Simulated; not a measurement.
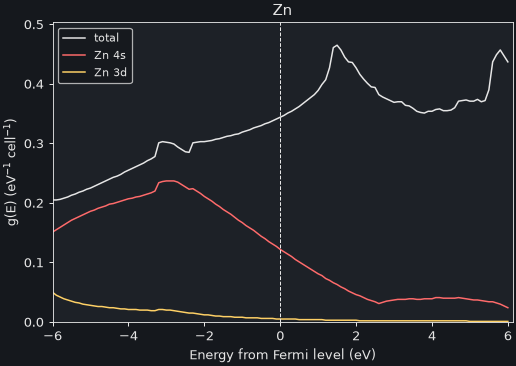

Density of states. Energies are counted from the Fermi level. The partial curves are projected on Löwdin-orthogonalised atomic shells; they sum to less than the total at higher energies, where shells without a projector contribute.

The material is Zn, space group P4/mmm (No. 123), 1 atom in the cell.

Method: DFT PBE, scalar-relativistic, plane waves, PAW, no spin polarisation, 22×22×20 k mesh, 420 eV cutoff, Gaussian smearing of 0.1 eV.

Q: Metal or insulator, and how many states lie at the Fermi level?

A: It is a metal. The density of states at the Fermi level is about 0.34 per eV and cell (mean within 0.25 eV).

The structure is an invented one, so it need not be a known or stable phase.

Run time: the PBE single point behind this needed 61 s on one thread of Intel Xeon at 2.5 GHz (Skylake/Cascade Lake), with a peak memory of 0.5 GiB. The host was shared with other jobs. The program was a development build.
